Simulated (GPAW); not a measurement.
**Work function of H-GaN-H chair monolayer at several levels**

Aim: the work function of both faces of H-GaN-H chair monolayer, and its spread over functionals and bases. Where a layer proves gapped, the work function hangs on where the smearing puts the Fermi level, and the band edges take its place.

Main program and level: GPAW 26.7.0; GPAW, PAW setups; layer in a repeated cell with vacuum, relaxation of atoms and in-plane cell, in the first sound run; inputs show where later runs differ.

**1. The structure**

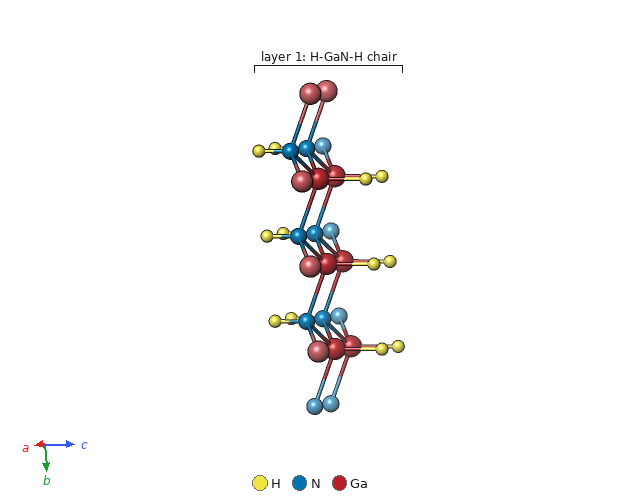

Start, viewed from the side, with the c axis across the page; hydrogen yellow, nitrogen blue, gallium red. 2×3×1 cells are drawn. Some periodic images of atoms are drawn too.

The cell holds 4 atoms: 2 H, 1 N and 1 Ga. Its edges and angles: a = 3.184 Å, b = 3.184 Å, c = 17.193 Å, α = 90.0°, β = 90.0°, γ = 120.0°. Vacuum lies along c.

**2. Relaxation**

The atoms are relaxed first, since the surface dipole, and with it the work function, follows the positions of the outer layers.

Input file run.py:

```python
import json
import numpy as np
from ase import Atoms
from ase.filters import FrechetCellFilter
from ase.optimize import BFGS
from gpaw import GPAW, PW

slab = Atoms(
    ['H', 'N', 'Ga', 'H'],
    positions=[
        [1.59225, 0.91929, 7.00000],
        [1.59225, 0.91929, 8.02000],
        [-0.00000, 1.83857, 8.66333],
        [-0.00000, 1.83857, 10.19333]],
    cell=[[3.1845, 0.0, 0.0], [-1.59225, 2.75786, 0.0], [0.0, 0.0, 17.1933]],
    pbc=[True, True, True])

slab.calc = GPAW(mode=PW(600), xc='PBE', kpts={'size': (12, 12, 1), 'gamma': True},
                 occupations={'name': 'fermi-dirac', 'width': 0.05}, nbands='200%',
                 convergence={'density': 1e-05}, maxiter=200,
                 symmetry={'tolerance': 1e-3}, txt='slab.txt')
result = {}
# The in-plane cell is free; stress needs a cell that repeats along all three vectors
path = []
opt = BFGS(FrechetCellFilter(slab, mask=[1, 1, 0, 0, 0, 1]), maxstep=0.2)
opt.attach(lambda: path.append((slab.get_potential_energy(), slab.positions.tolist(), slab.get_forces().tolist())))
result['relaxed'] = bool(opt.run(fmax=0.02, steps=45))
result['path'] = path
result['cell'] = slab.cell.tolist()
print('in-plane lattice', slab.cell.cellpar().round(4)[[0, 1, 5]])
energy = slab.get_potential_energy()
fermi = slab.calc.get_fermi_level()
v = slab.calc.get_electrostatic_potential().mean((0, 1)) - fermi
n = slab.calc.get_pseudo_density().mean((0, 1))
L = slab.cell[2, 2]
z = np.arange(len(v)) * L / len(v)
low, high = slab.positions[:, 2].min(), slab.positions[:, 2].max()
below, above = np.interp([low - 4.8, high + 4.8], z, v)
slopes = [np.interp(x, z, np.gradient(v, z)) for x in (low - 4.8, high + 4.8)]
eps = np.array([[slab.calc.get_eigenvalues(k, s) for k in range(len(slab.calc.get_ibz_k_points()))]
                for s in range(slab.calc.get_number_of_spins())]) - fermi
top, bottom = eps[eps < 0].max(), eps[eps > 0].min()
dipole = slab.get_dipole_moment()[2]
print(f'energy {energy:.4f} eV, Fermi level {fermi:.4f} eV, dipole {dipole:.5f} e A')
print(f'potential 4.8 A off the faces, from the Fermi level: lower {below:.4f} eV, upper {above:.4f} eV')
print(f'slope of the potential there: lower {slopes[0]:.5f}, upper {slopes[1]:.5f} eV/A')
print(f'nearest levels on the mesh: {top:.4f} and {bottom:.4f} eV')
print('magnetic moment', round(slab.get_magnetic_moment(), 3))
result.update(energy=energy, fermi=fermi, dipole=dipole, below=below, above=above, slopes=slopes, edges=[top, bottom],
              z=z.tolist(), v=v.tolist(), n=n.tolist(), positions=slab.positions.tolist(),
              forces=slab.get_forces(apply_constraint=False).tolist(), moments=slab.get_magnetic_moments().tolist())
json.dump(result, open('result.json', 'w'))
```

Run with:

```bash
> OMP_NUM_THREADS=1 OPENBLAS_NUM_THREADS=1 python run.py
```

Output:

```text
Step          Energy          fmax
BFGS:    0      -18.551683        1.309125
BFGS:    1      -18.594803        0.888945
BFGS:    2      -18.663930        0.648230
BFGS:    3      -18.680939        0.210004
BFGS:    4      -18.682545        0.081460
BFGS:    5      -18.682588        0.016322
in-plane lattice [  3.2104   3.2104 120.    ]
energy -18.6826 eV, Fermi level -2.2691 eV, dipole -0.20173 e A
potential 4.8 A off the faces, from the Fermi level: lower 3.6916 eV, upper 4.7015 eV
slope of the potential there: lower -0.23797, upper -0.23754 eV/A
nearest levels on the mesh: -1.5824 and 1.6229 eV
magnetic moment 0.0
```

Run time: 74 s. Hardware: 1 thread of Arm Neoverse V2, shared host; peak memory 0.29 GiB.

This step gave:

- dipole along the normal: -0.2017 e·Å
- levels nearest the Fermi level on the mesh: -1.582, 1.623 eV from the Fermi level

The electrostatic potential energy of an electron (without an applied field's), less the Fermi level, planar mean by z:

```csv
z (Å),"electrostatic potential energy of an electron (without an applied field's), less the Fermi level, planar mean (eV)"
0,4.20
2,3.72
4,3.25
6,2.63
8,-13.2
10,2.81
12,5.41
14,4.96
16,4.48
```

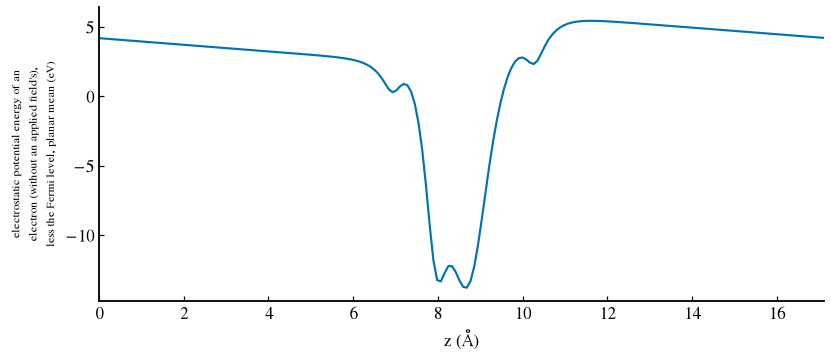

Electrostatic potential energy of an electron (without an applied field's), less the Fermi level, planar mean against z.

Pseudo valence density, planar mean against z:

```csv
z (Å),"pseudo valence density, planar mean (e/Å³)"
4,1.4e-5
5,3.3e-4
6,0.00855
7,0.180
8,0.709
9,0.133
10,0.151
11,0.0273
12,0.00127
13,5.4e-5
```

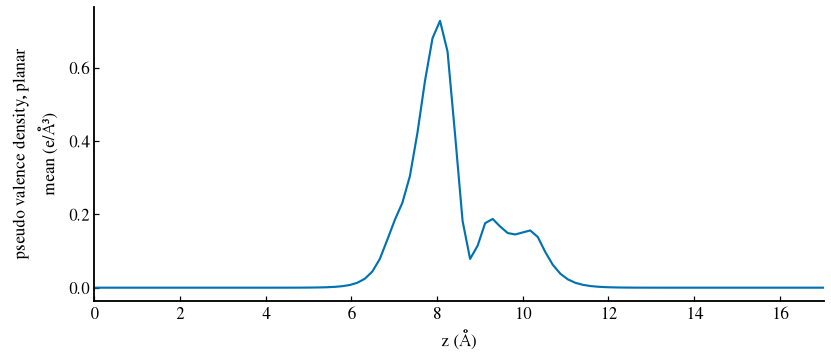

Pseudo valence density, planar mean, plotted against z.

The relaxation lowered the energy of the cell by 0.131 eV (energies extrapolated to zero smearing; the optimiser's log prints free energies). The largest force left on a free atom is 0.016 eV/Å.

**3. The slab's potential**

The work function is the vacuum plateau of the electrostatic potential less the Fermi level; a dipole layer lets the two faces have plateaus of their own.

This step: GPAW, PAW setups; slab in vacuum (GPAW 26.7.0).

The cell differs from the one that the last finished run ended in (c 17.193 → 17.345 Å).

Changes to run.py since step 2:

```diff
@@ -3,4 +3,2 @@
 from ase import Atoms
-from ase.filters import FrechetCellFilter
-from ase.optimize import BFGS
 from gpaw import GPAW, PW
@@ -10,22 +8,15 @@
     positions=[
-        [1.59225, 0.91929, 7.00000],
-        [1.59225, 0.91929, 8.02000],
-        [-0.00000, 1.83857, 8.66333],
-        [-0.00000, 1.83857, 10.19333]],
-    cell=[[3.1845, 0.0, 0.0], [-1.59225, 2.75786, 0.0], [0.0, 0.0, 17.1933]],
-    pbc=[True, True, True])
+        [1.60520, 0.92677, 7.00000],
+        [1.60520, 0.92677, 8.02463],
+        [-0.00000, 1.85352, 8.76301],
+        [-0.00000, 1.85352, 10.34525]],
+    cell=[[3.2104, -0.0, 0.0], [-1.6052, 2.78029, 0.0], [0.0, 0.0, 17.3452]],
+    pbc=[True, True, False])
 
-slab.calc = GPAW(mode=PW(600), xc='PBE', kpts={'size': (12, 12, 1), 'gamma': True},
+slab.calc = GPAW(mode=PW(500), xc='PBE', kpts={'size': (12, 12, 1), 'gamma': True},
                  occupations={'name': 'fermi-dirac', 'width': 0.05}, nbands='200%',
                  convergence={'density': 1e-05}, maxiter=200,
+                 poissonsolver={'dipolelayer': 'xy'},
                  symmetry={'tolerance': 1e-3}, txt='slab.txt')
 result = {}
-# The in-plane cell is free; stress needs a cell that repeats along all three vectors
-path = []
-opt = BFGS(FrechetCellFilter(slab, mask=[1, 1, 0, 0, 0, 1]), maxstep=0.2)
-opt.attach(lambda: path.append((slab.get_potential_energy(), slab.positions.tolist(), slab.get_forces().tolist())))
-result['relaxed'] = bool(opt.run(fmax=0.02, steps=45))
-result['path'] = path
-result['cell'] = slab.cell.tolist()
-print('in-plane lattice', slab.cell.cellpar().round(4)[[0, 1, 5]])
 energy = slab.get_potential_energy()
```

Output:

```text
energy -18.2235 eV, Fermi level -2.8538 eV, dipole -0.16035 e A
potential 4.8 A off the faces, from the Fermi level: lower 3.1400 eV, upper 6.3893 eV
slope of the potential there: lower -0.00016, upper 0.00026 eV/A
nearest levels on the mesh: -1.0234 and 1.9510 eV
magnetic moment 0.0
```

Wall time 12 s (1 thread); peak memory 0.19 GiB.

Numbers from this step:

| Quantity | Value |
| --- | --- |
| dipole along the normal | -0.1603 e·Å |
| levels nearest the Fermi level on the mesh | -1.023, 1.951 eV from the Fermi level |
| upper work function | 6.389 eV |
| lower work function | 3.140 eV |
| upper ionisation energy | 7.413 eV |

The electrostatic potential energy of an electron (without an applied field's), less the Fermi level, planar mean by z:

```csv
z (Å),"electrostatic potential energy of an electron (without an applied field's), less the Fermi level, planar mean (eV)"
0,4.76
1,3.14
2,3.14
3,3.14
4,3.14
5,3.13
6,3.01
7,0.849
8,-12.1
9,-10.3
10,3.42
11,5.80
12,6.36
13,6.39
14,6.39
15,6.39
16,6.39
17,6.17
```

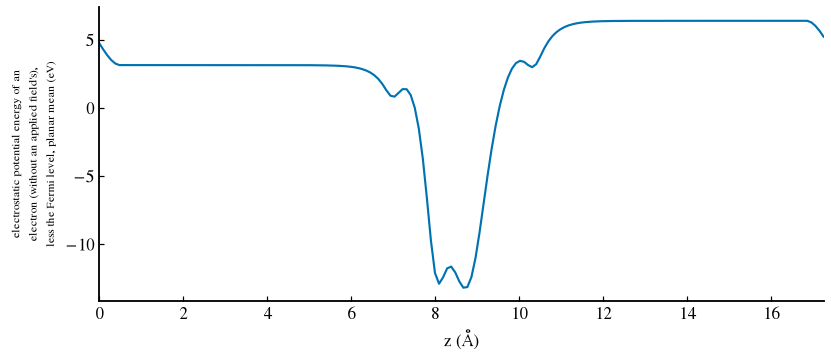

Electrostatic potential energy of an electron (without an applied field's), less the Fermi level, planar mean, plotted against z.

Table of pseudo valence density, planar mean by z:

```csv
z (Å),"pseudo valence density, planar mean (e/Å³)"
4,1.6e-5
5,3.0e-4
6,0.00722
7,0.161
8,0.685
9,0.116
10,0.149
11,0.0317
12,0.00143
13,5.8e-5
```

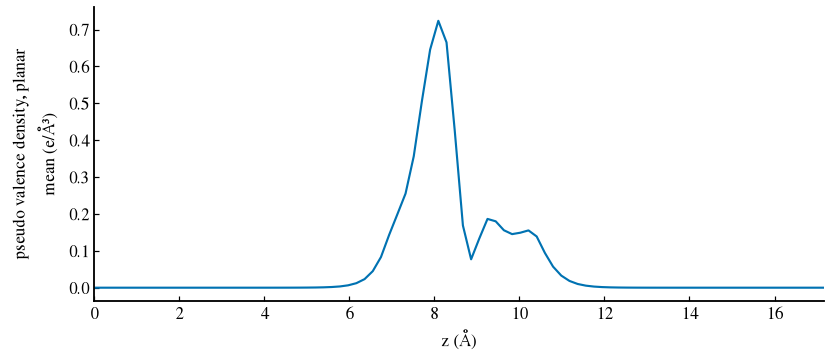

Pseudo valence density, planar mean against z.

Force by atom:

```csv
atom,x (eV/Å),y (eV/Å),z (eV/Å),size
H1,0.000,0.000,-0.108,0.108
N2,0.000,0.000,0.081,0.081
Ga3,0.000,0.000,0.114,0.114
H4,0.000,0.000,-0.034,0.034
```

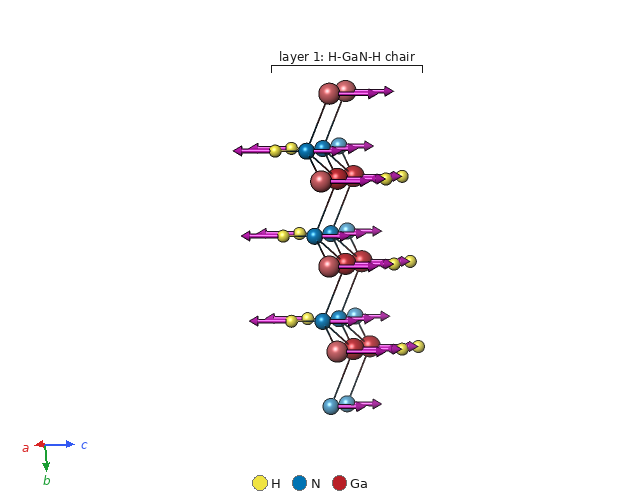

Force as arrows, the longest 0.114 eV/Å. 2×3×1 cells are drawn. Some periodic images of atoms are drawn too.

The layer is gapped, so the Fermi level lies somewhere inside the gap, set by smearing and numerics, and these work functions are no property of the material; the band edges below the vacuum level are. The potential is flat to 2.6e-4 eV/Å where it is read, so the vacuum is wide enough.

**4. Self-consistent run: xc = "LDA"**

The same geometry under LDA, to see how far the functional moves the levels against the vacuum.

Changes to run.py since step 3:

```diff
@@ -15,3 +15,3 @@
 
-slab.calc = GPAW(mode=PW(500), xc='PBE', kpts={'size': (12, 12, 1), 'gamma': True},
+slab.calc = GPAW(mode=PW(500), xc='LDA', kpts={'size': (12, 12, 1), 'gamma': True},
                  occupations={'name': 'fermi-dirac', 'width': 0.05}, nbands='200%',
```

Output:

```text
energy -19.9140 eV, Fermi level -3.0916 eV, dipole -0.15473 e A
potential 4.8 A off the faces, from the Fermi level: lower 3.4063 eV, upper 6.5418 eV
slope of the potential there: lower -0.00016, upper 0.00027 eV/A
nearest levels on the mesh: -0.9825 and 2.0196 eV
magnetic moment 0.0
```

Run time: 11 s. Hardware: 1 thread; peak memory 0.18 GiB.

Numbers from this step:

```yaml
dipole_along_the_normal: -0.1547 e·Å
levels_nearest_the_fermi_level_on_the_mesh: -0.9825, 2.020 eV from the Fermi level
upper_work_function: 6.542 eV
lower_work_function: 3.406 eV
upper_ionisation_energy: 7.524 eV
```

The electrostatic potential energy of an electron (without an applied field's), less the Fermi level, planar mean by z:

```csv
z (Å),"electrostatic potential energy of an electron (without an applied field's), less the Fermi level, planar mean (eV)"
0,4.97
2,3.41
4,3.41
6,3.28
8,-11.8
10,3.68
12,6.52
14,6.54
16,6.54
```

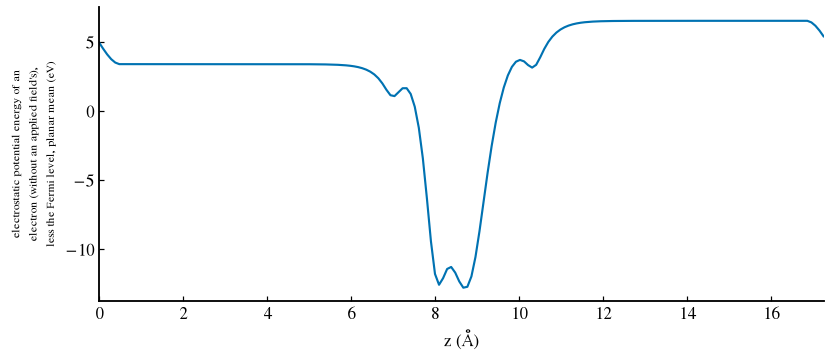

Electrostatic potential energy of an electron (without an applied field's), less the Fermi level, planar mean, plotted against z.

The pseudo valence density, planar mean by z:

```csv
z (Å),"pseudo valence density, planar mean (e/Å³)"
4,1.5e-5
5,2.9e-4
6,0.00730
7,0.160
8,0.685
9,0.119
10,0.147
11,0.0317
12,0.00146
13,5.8e-5
```

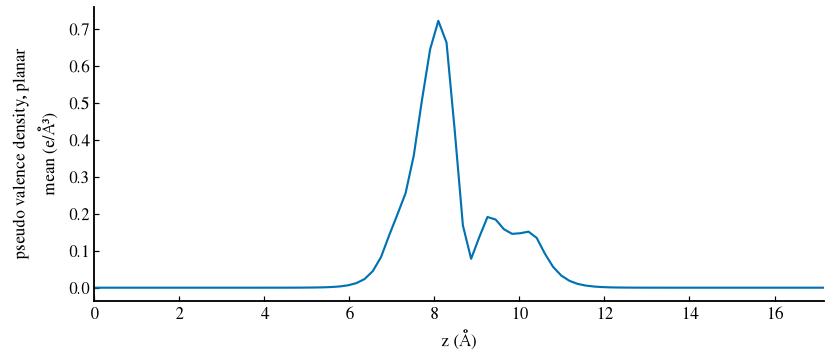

Pseudo valence density, planar mean, plotted against z.

Force by atom:

```csv
atom,x (eV/Å),y (eV/Å),z (eV/Å),size
H1,0.000,0.000,-0.206,0.206
N2,0.000,0.000,0.619,0.619
Ga3,0.000,0.000,-0.186,0.186
H4,0.000,0.000,-0.197,0.197
```

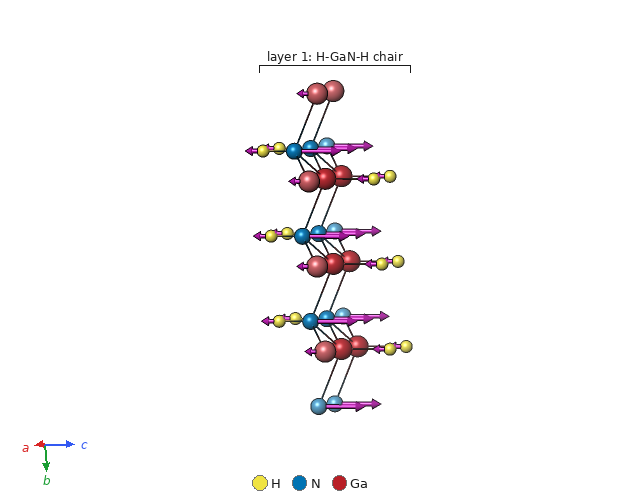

Force as arrows, the longest 0.619 eV/Å. 2×3×1 cells are drawn. Some periodic images of atoms are drawn too.

The highest filled level lies 0.983 eV under the Fermi level, so the ionisation energy from the upper face is 6.542 + 0.983 = 7.524 eV, against 7.413 eV in the base run.

**5. Self-consistent run: xc = "revPBE"**

The same geometry under revPBE, to see how far the functional moves the levels against the vacuum.

Changes to run.py since step 4:

```diff
@@ -15,3 +15,3 @@
 
-slab.calc = GPAW(mode=PW(500), xc='LDA', kpts={'size': (12, 12, 1), 'gamma': True},
+slab.calc = GPAW(mode=PW(500), xc='revPBE', kpts={'size': (12, 12, 1), 'gamma': True},
                  occupations={'name': 'fermi-dirac', 'width': 0.05}, nbands='200%',
```

Output:

```text
energy -17.4647 eV, Fermi level -2.7879 eV, dipole -0.16269 e A
potential 4.8 A off the faces, from the Fermi level: lower 3.0529 eV, upper 6.3497 eV
slope of the potential there: lower -0.00016, upper 0.00026 eV/A
nearest levels on the mesh: -1.0116 and 1.9560 eV
magnetic moment 0.0
```

The job ended after 12 s (1 thread; peak memory 0.19 GiB).

This step gave:

- dipole along the normal: -0.1627 e·Å
- levels nearest the Fermi level on the mesh: -1.012, 1.956 eV from the Fermi level
- upper work function: 6.350 eV
- lower work function: 3.053 eV
- upper ionisation energy: 7.361 eV

The highest filled level lies 1.01 eV under the Fermi level, so the ionisation energy from the upper face is 6.350 + 1.01 = 7.361 eV, against 7.413 eV in the base run.

**6. Self-consistent run: xc = "vdW-DF2"**

The same geometry under vdW-DF2, to see how far the functional moves the levels against the vacuum (the van der Waals functionals take revPBE setups).

Changes to run.py since step 5:

```diff
@@ -15,3 +15,3 @@
 
-slab.calc = GPAW(mode=PW(500), xc='revPBE', kpts={'size': (12, 12, 1), 'gamma': True},
+slab.calc = GPAW(mode=PW(500), xc='vdW-DF2', kpts={'size': (12, 12, 1), 'gamma': True},
                  occupations={'name': 'fermi-dirac', 'width': 0.05}, nbands='200%',
```

Output:

```text
energy -88.3299 eV, Fermi level -3.2422 eV, dipole -0.15994 e A
potential 4.8 A off the faces, from the Fermi level: lower 3.6159 eV, upper 6.8570 eV
slope of the potential there: lower -0.00020, upper 0.00029 eV/A
nearest levels on the mesh: -1.0040 and 0.9707 eV
magnetic moment 0.0
```

Run time: 19 s. Hardware: 1 thread; peak memory 0.34 GiB.

This step gave:

```
dipole along the normal                    : -0.1599 e·Å
levels nearest the Fermi level on the mesh : -1.004, 0.9707 eV from the Fermi level
upper work function                        : 6.857 eV
lower work function                        : 3.616 eV
upper ionisation energy                    : 7.861 eV
```

The highest filled level lies 1.00 eV under the Fermi level, so the ionisation energy from the upper face is 6.857 + 1.00 = 7.861 eV, against 7.413 eV in the base run. The gap on the mesh falls from 2.97 to 1.97 eV, more than a change of this kind should bring; an empty state of the vacuum under the conduction band is the likely cause.

**7. OptPBE vdW: xc = "optPBE-vdW"**

The same geometry under optPBE-vdW, to see how far the functional moves the levels against the vacuum (the van der Waals functionals take revPBE setups).

Changes to run.py since step 6:

```diff
@@ -15,3 +15,3 @@
 
-slab.calc = GPAW(mode=PW(500), xc='vdW-DF2', kpts={'size': (12, 12, 1), 'gamma': True},
+slab.calc = GPAW(mode=PW(500), xc='optPBE-vdW', kpts={'size': (12, 12, 1), 'gamma': True},
                  occupations={'name': 'fermi-dirac', 'width': 0.05}, nbands='200%',
```

Output:

```text
energy -31.6693 eV, Fermi level -3.0512 eV, dipole -0.16047 e A
potential 4.8 A off the faces, from the Fermi level: lower 3.3833 eV, upper 6.6351 eV
slope of the potential there: lower -0.00017, upper 0.00026 eV/A
nearest levels on the mesh: -1.0347 and 1.6290 eV
magnetic moment 0.0
```

The job ended after 18 s (1 thread; peak memory 0.34 GiB).

Numbers from this step:

- dipole along the normal: -0.1605 e·Å
- levels nearest the Fermi level on the mesh: -1.035, 1.629 eV from the Fermi level
- upper work function: 6.635 eV
- lower work function: 3.383 eV
- upper ionisation energy: 7.670 eV

The highest filled level lies 1.03 eV under the Fermi level, so the ionisation energy from the upper face is 6.635 + 1.03 = 7.670 eV, against 7.413 eV in the base run.

**8. Self-consistent run: xc = "RPBE"**

The same geometry under RPBE, to see how far the functional moves the levels against the vacuum.

Changes to run.py since step 7:

```diff
@@ -15,3 +15,3 @@
 
-slab.calc = GPAW(mode=PW(500), xc='optPBE-vdW', kpts={'size': (12, 12, 1), 'gamma': True},
+slab.calc = GPAW(mode=PW(500), xc='RPBE', kpts={'size': (12, 12, 1), 'gamma': True},
                  occupations={'name': 'fermi-dirac', 'width': 0.05}, nbands='200%',
```

Output:

```text
energy -17.3683 eV, Fermi level -2.7813 eV, dipole -0.16279 e A
potential 4.8 A off the faces, from the Fermi level: lower 3.0554 eV, upper 6.3543 eV
slope of the potential there: lower -0.00016, upper 0.00026 eV/A
nearest levels on the mesh: -1.0195 and 1.8769 eV
magnetic moment 0.0
```

Run time: 13 s. Hardware: 1 thread; peak memory 0.19 GiB.

Numbers from this step:

- dipole along the normal: -0.1628 e·Å
- levels nearest the Fermi level on the mesh: -1.019, 1.877 eV from the Fermi level
- upper work function: 6.354 eV
- lower work function: 3.055 eV
- upper ionisation energy: 7.374 eV

The highest filled level lies 1.02 eV under the Fermi level, so the ionisation energy from the upper face is 6.354 + 1.02 = 7.374 eV, against 7.413 eV in the base run.

(Part 1 of 2 ends here.)

[Logs are printed without paths, hosts, clocks, repeated set-up lines and the standing remarks that a program may print on its own settings, such as how far it seeks lower states.]

[Hosts, paths, dates, database ids (printed as entryN), source tags and the programs' standing remarks are cut or masked in the printed files.]
